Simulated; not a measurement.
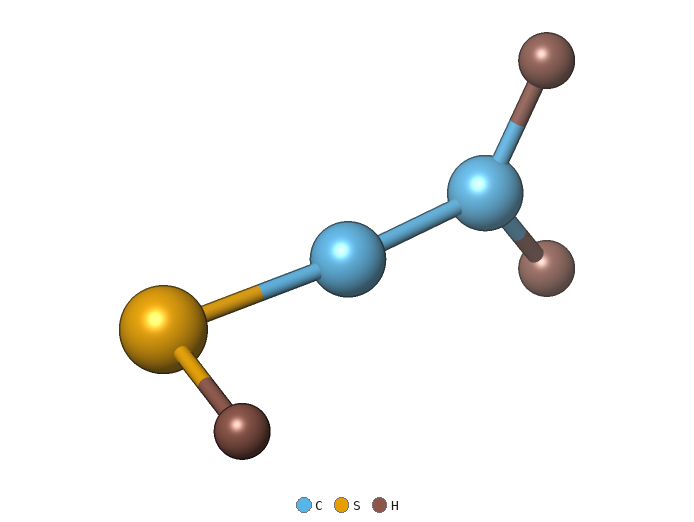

Charge +1, singlet. The computed structure is the end point of a PBE-D4/def2-SVP optimisation. No frequency run is at hand to confirm it as a minimum.

Identify the structure.

Formula C2H3S(+). This geometry has Cs symmetry. Coordination: 1 C trigonal planar; 1 C linear; 1 S bent.

Timing: the calculation behind this (6 atoms in its input) took 5.5 s of wall time on 2 threads of Intel Xeon at 2.6 GHz. The host was shared, and the program was a development build.
